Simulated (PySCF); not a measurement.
# C3H6BFSi: core binding energies at several levels of theory, part 3 of 4

PySCF 2.14.0. Atoms count from 0. The steps go on from the part before.

## (7) Core holes by ΔSCF: HF, X2C

Job settings and geometry (Å):

```
{"job": {"kind": "xps", "xc": "HF"}, "charge": 0, "multiplicity": 1}
F     -0.484565    -2.073690     1.914291
Si    -0.178027    -1.383441     0.467519
C      1.463761    -0.493356     0.446853
C      1.300669     0.749077    -0.077761
B     -0.151931     1.042607    -0.569474
C     -1.233631     0.113151     0.088523
H     -0.276947    -2.481370    -0.534643
H      2.443458    -0.875143     0.760215
H      2.158113     1.418357    -0.219427
H     -0.395682     1.840826    -1.445751
H     -1.462950     0.541062     1.084408
H     -2.179014    -0.021140    -0.452581
```

With the program's defaults for keys left out, this is: delta-SCF UKS HF, pcX-2 on the ionised atom, pcseg-1 elsewhere, spin-free X2C.

Output:

```text
ground state, core basis on atom 0 (F), 149 functions
  cycle   1  E = -530.78317060  |g| = 5.80e-01
  cycle   2  E = -530.86102168  |g| = 3.44e-01
  cycle   3  E = -530.87882043  |g| = 6.94e-02
  cycle   4  E = -530.88055132  |g| = 1.04e-02
  cycle   5  E = -530.88060521  |g| = 2.91e-03
  cycle   6  E = -530.88061126  |g| = 1.06e-03
  cycle   7  E = -530.88061214  |g| = 3.39e-04
  E(ground) = -530.88061214 Eh
hole in F 1s of atom 0
  cycle   1  E = -504.58539764  |g| = 2.56e+00
  cycle   2  E = -505.26281795  |g| = 1.16e+00
  cycle   3  E = -505.47935559  |g| = 7.71e-02
  cycle   4  E = -505.48092766  |g| = 1.78e-02
  cycle   5  E = -505.48113052  |g| = 7.98e-03
  cycle   6  E = -505.48117906  |g| = 2.82e-03
  cycle   7  E = -505.48118496  |g| = 6.58e-04
  cycle   8  E = -505.48118547  |g| = 3.47e-04
  E(ion) = -505.48118547 Eh   <S^2> = 0.7607   hole on atom = 1.000   binding energy = 691.154 eV
ground state, core basis on atom 1 (Si), 160 functions
  cycle   1  E = -530.90301687  |g| = 9.50e-02
  cycle   2  E = -530.90361910  |g| = 4.12e-02
  cycle   3  E = -530.90385823  |g| = 1.02e-02
  cycle   4  E = -530.90387646  |g| = 8.95e-04
  cycle   5  E = -530.90387690  |g| = 3.23e-04
  E(ground) = -530.90387690 Eh
hole in Si 1s of atom 1
  cycle   1  E = -461.92702270  |g| = 4.32e+00
  cycle   2  E = -462.84746385  |g| = 1.02e+00
  cycle   3  E = -462.96209677  |g| = 1.39e-01
  cycle   4  E = -462.96856904  |g| = 5.46e-02
  cycle   5  E = -462.96974202  |g| = 9.61e-03
  cycle   6  E = -462.96982344  |g| = 3.93e-03
  cycle   7  E = -462.96984790  |g| = 1.66e-03
  cycle   8  E = -462.96985394  |g| = 8.92e-04
  cycle   9  E = -462.96985590  |g| = 5.56e-04
  cycle  10  E = -462.96985719  |g| = 4.12e-04
  E(ion) = -462.96985719 Eh   <S^2> = 0.7542   hole on atom = 1.000   binding energy = 1848.579 eV
hole in Si 2p of atom 1
  cycle   1  E = -526.64222829  |g| = 1.21e+00
  cycle   2  E = -526.91137431  |g| = 4.30e-01
  cycle   3  E = -526.95474610  |g| = 6.55e-02
  cycle   4  E = -526.95651058  |g| = 2.69e-02
  cycle   5  E = -526.95689561  |g| = 7.44e-03
  cycle   6  E = -526.95696588  |g| = 3.65e-03
  cycle   7  E = -526.95698841  |g| = 1.55e-03
  cycle   8  E = -526.95699244  |g| = 7.06e-04
  cycle   9  E = -526.95699316  |g| = 2.58e-04
  E(ion) = -526.95699316 Eh   <S^2> = 0.7558   hole on atom = 1.002   binding energy = 107.400 eV
  2p3/2 = 107.180 eV   2p1/2 = 107.775 eV
ground state, core basis on atom 2 (C), 149 functions
  cycle   1  E = -530.82734814  |g| = 3.04e-02
  cycle   2  E = -530.82749280  |g| = 6.68e-03
  cycle   3  E = -530.82750501  |g| = 3.61e-03
  cycle   4  E = -530.82750820  |g| = 7.12e-04
  cycle   5  E = -530.82750847  |g| = 2.26e-04
  E(ground) = -530.82750847 Eh
hole in C 1s of atom 2
  cycle   1  E = -519.57612596  |g| = 1.49e+00
  cycle   2  E = -519.85785086  |g| = 9.32e-01
  cycle   3  E = -520.15161471  |g| = 1.37e-01
  cycle   4  E = -520.16101315  |g| = 3.95e-02
  cycle   5  E = -520.16239823  |g| = 2.26e-02
  cycle   6  E = -520.16390617  |g| = 1.65e-02
  cycle   7  E = -520.16516556  |g| = 1.34e-02
  cycle   8  E = -520.16614450  |g| = 1.12e-02
  cycle   9  E = -520.16737100  |g| = 5.63e-03
  cycle  10  E = -520.16764954  |g| = 1.52e-03
  cycle  11  E = -520.16765614  |g| = 6.04e-04
  cycle  12  E = -520.16765748  |g| = 2.66e-04
  E(ion) = -520.16765748 Eh   <S^2> = 1.0052   hole on atom = 1.000   binding energy = 290.069 eV
ground state, core basis on atom 3 (C), 149 functions
  cycle   1  E = -530.82581492  |g| = 2.62e-02
  cycle   2  E = -530.82588270  |g| = 6.60e-03
  cycle   3  E = -530.82589179  |g| = 3.51e-03
  cycle   4  E = -530.82589481  |g| = 3.06e-04
  E(ground) = -530.82589481 Eh
hole in C 1s of atom 3
  cycle   1  E = -519.58631681  |g| = 1.49e+00
  cycle   2  E = -519.88617917  |g| = 8.93e-01
  cycle   3  E = -520.15393705  |g| = 1.33e-01
  cycle   4  E = -520.16258902  |g| = 3.73e-02
  cycle   5  E = -520.16381201  |g| = 2.11e-02
  cycle   6  E = -520.16506772  |g| = 1.45e-02
  cycle   7  E = -520.16608544  |g| = 1.10e-02
  cycle   8  E = -520.16666296  |g| = 8.68e-03
  cycle   9  E = -520.16731494  |g| = 4.36e-03
  cycle  10  E = -520.16748537  |g| = 1.25e-03
  cycle  11  E = -520.16748955  |g| = 5.08e-04
  cycle  12  E = -520.16749012  |g| = 1.97e-04
  E(ion) = -520.16749012 Eh   <S^2> = 0.9348   hole on atom = 1.000   binding energy = 290.030 eV
ground state, core basis on atom 4 (B), 149 functions
  cycle   1  E = -530.81774684  |g| = 2.45e-02
  cycle   2  E = -530.81783222  |g| = 4.71e-03
  cycle   3  E = -530.81783899  |g| = 2.12e-03
  cycle   4  E = -530.81784029  |g| = 4.00e-04
  E(ground) = -530.81784029 Eh
hole in B 1s of atom 4
  cycle   1  E = -523.20684436  |g| = 1.15e+00
  cycle   2  E = -523.43302341  |g| = 6.11e-01
  cycle   3  E = -523.60203767  |g| = 1.60e-01
  cycle   4  E = -523.61562983  |g| = 3.34e-02
  cycle   5  E = -523.61666206  |g| = 1.53e-02
  cycle   6  E = -523.61720366  |g| = 8.91e-03
  cycle   7  E = -523.61750609  |g| = 6.11e-03
  cycle   8  E = -523.61767137  |g| = 5.27e-03
  cycle   9  E = -523.61786418  |g| = 5.01e-03
  cycle  10  E = -523.61807033  |g| = 4.85e-03
  cycle  11  E = -523.61834487  |g| = 4.64e-03
  cycle  12  E = -523.61913911  |g| = 4.14e-03
  cycle  13  E = -523.61935077  |g| = 3.15e-03
  cycle  14  E = -523.61939464  |g| = 1.63e-03
  cycle  15  E = -523.61943766  |g| = 1.65e-03
  cycle  16  E = -523.61943717  |g| = 7.60e-04
  cycle  17  E = -523.61942542  |g| = 2.25e-03
  cycle  18  E = -523.61944665  |g| = 5.61e-04
  cycle  19  E = -523.61944704  |g| = 5.58e-04
  cycle  20  E = -523.61944745  |g| = 3.92e-04
  E(ion) = -523.61944745 Eh   <S^2> = 1.0611   hole on atom = 1.000   binding energy = 195.878 eV
ground state, core basis on atom 5 (C), 149 functions
  cycle   1  E = -530.82557509  |g| = 2.56e-02
  cycle   2  E = -530.82564034  |g| = 3.15e-03
  cycle   3  E = -530.82564321  |g| = 1.26e-03
  cycle   4  E = -530.82564366  |g| = 3.11e-04
  E(ground) = -530.82564366 Eh
hole in C 1s of atom 5
  cycle   1  E = -519.61577641  |g| = 1.50e+00
  cycle   2  E = -519.97185208  |g| = 7.76e-01
  cycle   3  E = -520.17249661  |g| = 1.03e-01
  cycle   4  E = -520.17687064  |g| = 2.12e-02
  cycle   5  E = -520.17731976  |g| = 1.39e-02
  cycle   6  E = -520.17761663  |g| = 7.13e-03
  cycle   7  E = -520.17773126  |g| = 2.21e-03
  cycle   8  E = -520.17773938  |g| = 8.14e-04
  cycle   9  E = -520.17774040  |g| = 2.68e-04
  E(ion) = -520.17774040 Eh   <S^2> = 0.7813   hole on atom = 1.000   binding energy = 289.744 eV
```

Wall time 35 s (1 thread of Arm Neoverse V1, shared host); peak memory 0.49 GiB.

The holes in one table. −ε is the ground-state orbital energy:

```
       hole  stands for                                        environment  ΔSCF (eV; 2p as the shell's mean)  −ε (eV)   ⟨S²⟩
  F1s on F0          F0                              fluorine bonded to Si                             691.15    715.5  0.761
Si1s on Si1         Si1  silicon bonded to 2 C, F, H, in a 5-membered ring                            1848.58   1876.9  0.754
Si2p on Si1         Si1  silicon bonded to 2 C, F, H, in a 5-membered ring                             107.38    115.9  0.756
  C1s on C2          C2                                          alkene CH                  290.07 (doubtful)    306.2  1.005
  C1s on C3          C3                                          alkene CH                  290.03 (doubtful)    305.8  0.935
  B1s on B4          B4       boron bonded to 2 C, H, in a 5-membered ring                  195.88 (doubtful)    207.1  1.061
  C1s on C5          C5                         sp3 CH2 bonded to B and Si                             289.74    305.0  0.781
```

Doubtful: the ion did not converge, its hole moved, or its ⟨S²⟩ is well above 0.75.

With the spin-orbit splitting: Si1 2p3/2 107.18, 2p1/2 107.77 eV. The table gives each 2p level as the mean over the whole 2p shell (two parts 2p3/2, one part 2p1/2), which differs a little from the single hole in the log.

## (8) X-ray photoelectron lines: SCAN, X2C

Settings changed since step 7:

```diff
@@ -1,2 +1,2 @@
-{"job": {"kind": "xps", "xc": "HF"}, "charge": 0, "multiplicity": 1}
+{"job": {"kind": "xps", "basis": "pcX-1"}, "charge": 0, "multiplicity": 1}
 F     -0.484565    -2.073690     1.914291
```

With the program's defaults for keys left out, this is: delta-SCF UKS SCAN, pcX-1 on the ionised atom, pcseg-1 elsewhere, spin-free X2C.

Output:

```text
ground state, core basis on atom 0 (F), 128 functions
  cycle   1  E = -532.57177815  |g| = 7.63e-01
  cycle   2  E = -532.41438835  |g| = 1.24e+00
  cycle   3  E = -532.67932563  |g| = 1.57e-01
  cycle   4  E = -532.68422953  |g| = 4.68e-02
  cycle   5  E = -532.68465648  |g| = 1.73e-02
  cycle   6  E = -532.68469378  |g| = 1.24e-02
  cycle   7  E = -532.68473732  |g| = 2.04e-03
  cycle   8  E = -532.68473837  |g| = 3.91e-04
  E(ground) = -532.72104298 Eh
hole in F 1s of atom 0
  cycle   1  E = -506.35881073  |g| = 2.57e+00
  cycle   2  E = -506.22466296  |g| = 2.11e+00
  cycle   3  E = -507.15313632  |g| = 4.10e-01
  cycle   4  E = -507.14269138  |g| = 3.85e-01
  cycle   5  E = -507.23752389  |g| = 8.57e-02
  cycle   6  E = -507.24139522  |g| = 3.16e-02
  cycle   7  E = -507.24196307  |g| = 5.65e-03
  cycle   8  E = -507.24197564  |g| = 2.97e-03
  cycle   9  E = -507.24198171  |g| = 8.06e-04
  cycle  10  E = -507.24198203  |g| = 3.84e-04
  E(ion) = -507.28369536 Eh   <S^2> = 0.7561   hole on atom = 1.000   binding energy = 692.185 eV
ground state, core basis on atom 1 (Si), 140 functions
  cycle   1  E = -532.78607376  |g| = 1.83e-01
  cycle   2  E = -532.78604201  |g| = 4.72e-02
  cycle   3  E = -532.78580345  |g| = 5.46e-02
  cycle   4  E = -532.78625474  |g| = 1.12e-02
  cycle   5  E = -532.78627113  |g| = 2.90e-03
  cycle   6  E = -532.78627386  |g| = 3.76e-04
  E(ground) = -532.77796917 Eh
hole in Si 1s of atom 1
  cycle   1  E = -463.82437867  |g| = 4.35e+00
  cycle   2  E = -463.74352181  |g| = 2.20e+00
  cycle   3  E = -464.25800994  |g| = 9.99e-01
  cycle   4  E = -464.75037398  |g| = 4.75e-01
  cycle   5  E = -464.84420317  |g| = 2.32e-01
  cycle   6  E = -464.87468023  |g| = 4.81e-02
  cycle   7  E = -464.87565543  |g| = 2.46e-02
  cycle   8  E = -464.87591702  |g| = 9.42e-03
  cycle   9  E = -464.87595486  |g| = 4.76e-03
  cycle  10  E = -464.87596549  |g| = 1.19e-03
  cycle  11  E = -464.87596535  |g| = 4.38e-04
  E(ion) = -464.87668827 Eh   <S^2> = 0.7522   hole on atom = 1.000   binding energy = 1847.688 eV
hole in Si 2p of atom 1
  cycle   1  E = -528.48227649  |g| = 1.23e+00
  cycle   2  E = -528.22239775  |g| = 1.20e+00
  cycle   3  E = -528.68921623  |g| = 4.28e-01
  cycle   4  E = -528.77930279  |g| = 1.95e-01
  cycle   5  E = -528.79691417  |g| = 7.55e-02
  cycle   6  E = -528.79995929  |g| = 2.53e-02
  cycle   7  E = -528.80028859  |g| = 6.59e-03
  cycle   8  E = -528.80029687  |g| = 4.65e-03
  cycle   9  E = -528.80030559  |g| = 8.96e-04
  cycle  10  E = -528.80030657  |g| = 4.26e-04
  E(ion) = -528.80417403 Eh   <S^2> = 0.7511   hole on atom = 1.003   binding energy = 108.132 eV
  2p3/2 = 107.858 eV   2p1/2 = 108.484 eV
ground state, core basis on atom 2 (C), 128 functions
  cycle   1  E = -532.68675171  |g| = 5.10e-02
  cycle   2  E = -532.68609777  |g| = 7.17e-02
  cycle   3  E = -532.68726627  |g| = 1.86e-02
  cycle   4  E = -532.68735877  |g| = 6.22e-03
  cycle   5  E = -532.68737027  |g| = 2.40e-03
  cycle   6  E = -532.68737002  |g| = 4.10e-04
  E(ground) = -532.72071987 Eh
hole in C 1s of atom 2
  cycle   1  E = -521.42551298  |g| = 1.51e+00
  cycle   2  E = -519.95735167  |g| = 2.11e+00
  cycle   3  E = -521.85343907  |g| = 5.40e-01
  cycle   4  E = -521.95552533  |g| = 3.28e-01
  cycle   5  E = -522.00142069  |g| = 1.49e-01
  cycle   6  E = -522.01188291  |g| = 3.81e-02
  cycle   7  E = -522.01278835  |g| = 8.97e-03
  cycle   8  E = -522.01287153  |g| = 4.57e-03
  cycle   9  E = -522.01290655  |g| = 2.87e-03
  cycle  10  E = -522.01292758  |g| = 1.88e-03
  cycle  11  E = -522.01293225  |g| = 1.30e-03
  cycle  12  E = -522.01293440  |g| = 4.07e-04
  E(ion) = -522.04591040 Eh   <S^2> = 0.8026   hole on atom = 1.000   binding energy = 290.476 eV
ground state, core basis on atom 3 (C), 128 functions
  cycle   1  E = -532.68717345  |g| = 5.51e-02
  cycle   2  E = -532.68420069  |g| = 1.15e-01
  cycle   3  E = -532.68787619  |g| = 9.19e-03
  cycle   4  E = -532.68790192  |g| = 4.15e-03
  cycle   5  E = -532.68790904  |g| = 9.50e-04
  cycle   6  E = -532.68790633  |g| = 3.21e-04
  E(ground) = -532.72130719 Eh
hole in C 1s of atom 3
  cycle   1  E = -521.43712152  |g| = 1.51e+00
  cycle   2  E = -519.97274550  |g| = 2.10e+00
  cycle   3  E = -521.83707120  |g| = 5.69e-01
  cycle   4  E = -521.93809260  |g| = 4.06e-01
  cycle   5  E = -522.00536531  |g| = 1.50e-01
  cycle   6  E = -522.01586233  |g| = 3.19e-02
  cycle   7  E = -522.01645583  |g| = 8.51e-03
  cycle   8  E = -522.01651540  |g| = 3.97e-03
  cycle   9  E = -522.01653320  |g| = 2.44e-03
  cycle  10  E = -522.01654208  |g| = 1.88e-03
  cycle  11  E = -522.01654459  |g| = 6.83e-04
  cycle  12  E = -522.01654622  |g| = 2.38e-04
  E(ion) = -522.04889395 Eh   <S^2> = 0.7891   hole on atom = 1.000   binding energy = 290.411 eV
ground state, core basis on atom 4 (B), 128 functions
  cycle   1  E = -532.68470303  |g| = 3.63e-02
  cycle   2  E = -532.68387220  |g| = 6.17e-02
  cycle   3  E = -532.68493564  |g| = 1.17e-02
  cycle   4  E = -532.68496552  |g| = 6.22e-03
  cycle   5  E = -532.68497766  |g| = 5.75e-04
  cycle   6  E = -532.68497840  |g| = 2.49e-04
  E(ground) = -532.71937288 Eh
hole in B 1s of atom 4
  cycle   1  E = -525.07231941  |g| = 1.16e+00
  cycle   2  E = -522.89264673  |g| = 2.06e+00
  cycle   3  E = -525.25072165  |g| = 6.66e-01
  cycle   4  E = -525.45496049  |g| = 2.86e-01
  cycle   5  E = -525.47812085  |g| = 1.45e-01
  cycle   6  E = -525.49027225  |g| = 4.65e-02
  cycle   7  E = -525.49139243  |g| = 2.25e-02
  cycle   8  E = -525.49174456  |g| = 1.11e-02
  cycle   9  E = -525.49185415  |g| = 5.04e-03
  cycle  10  E = -525.49189743  |g| = 4.03e-03
  cycle  11  E = -525.49192982  |g| = 2.37e-03
  cycle  12  E = -525.49193809  |g| = 1.61e-03
  cycle  13  E = -525.49194078  |g| = 7.06e-04
  cycle  14  E = -525.49194169  |g| = 2.59e-04
  E(ion) = -525.52718441 Eh   <S^2> = 0.8397   hole on atom = 1.000   binding energy = 195.709 eV
ground state, core basis on atom 5 (C), 128 functions
  cycle   1  E = -532.68619881  |g| = 3.07e-02
  cycle   2  E = -532.68600080  |g| = 3.87e-02
  cycle   3  E = -532.68637194  |g| = 4.76e-03
  cycle   4  E = -532.68637713  |g| = 3.24e-03
  cycle   5  E = -532.68637854  |g| = 7.44e-04
  cycle   6  E = -532.68637923  |g| = 2.10e-04
  E(ground) = -532.72001912 Eh
hole in C 1s of atom 5
  cycle   1  E = -521.45897933  |g| = 1.51e+00
  cycle   2  E = -520.79801368  |g| = 1.78e+00
  cycle   3  E = -521.95960820  |g| = 3.88e-01
  cycle   4  E = -521.98379360  |g| = 2.82e-01
  cycle   5  E = -522.02587701  |g| = 7.38e-02
  cycle   6  E = -522.02839639  |g| = 3.91e-02
  cycle   7  E = -522.02914367  |g| = 5.70e-03
  cycle   8  E = -522.02914986  |g| = 4.56e-03
  cycle   9  E = -522.02916032  |g| = 1.04e-03
  cycle  10  E = -522.02916067  |g| = 3.91e-04
  E(ion) = -522.06196907 Eh   <S^2> = 0.7662   hole on atom = 1.000   binding energy = 290.020 eV
```

Run time: 41 s. Hardware: 1 thread of Arm Neoverse V1, shared host; peak memory 0.42 GiB.

Binding energies by hole, beside the orbital energy of the ground state; the difference holds orbital relaxation and, for a density functional, its self-interaction error:

```
       hole  stands for                                        environment  ΔSCF (eV; 2p as the shell's mean)  −ε (eV)   ⟨S²⟩
  F1s on F0          F0                              fluorine bonded to Si                             692.19    665.8  0.756
Si1s on Si1         Si1  silicon bonded to 2 C, F, H, in a 5-membered ring                            1847.69   1794.4  0.752
Si2p on Si1         Si1  silicon bonded to 2 C, F, H, in a 5-membered ring                             108.07     97.1  0.751
  C1s on C2          C2                                          alkene CH                             290.48    274.1  0.803
  C1s on C3          C3                                          alkene CH                             290.41    273.8  0.789
  B1s on B4          B4       boron bonded to 2 C, H, in a 5-membered ring                             195.71    180.2  0.840
  C1s on C5          C5                         sp3 CH2 bonded to B and Si                             290.02    273.1  0.766
```

With the spin-orbit splitting: Si1 2p3/2 107.86, 2p1/2 108.48 eV. The table gives each 2p level as the mean over the whole 2p shell (two parts 2p3/2, one part 2p1/2), which differs a little from the single hole in the log.

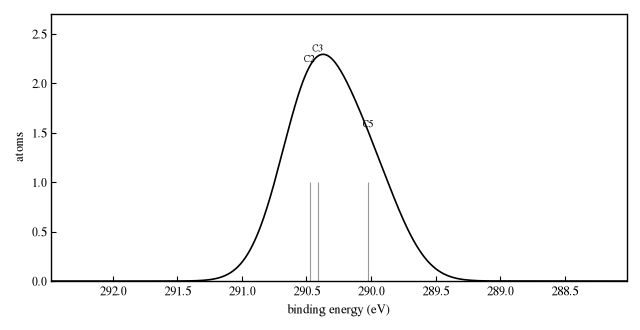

The C1s photoelectron lines, weighted by the number of atoms. Lines are broadened to a width of 0.60 eV (Gaussian).

[end of part 3 of 4]
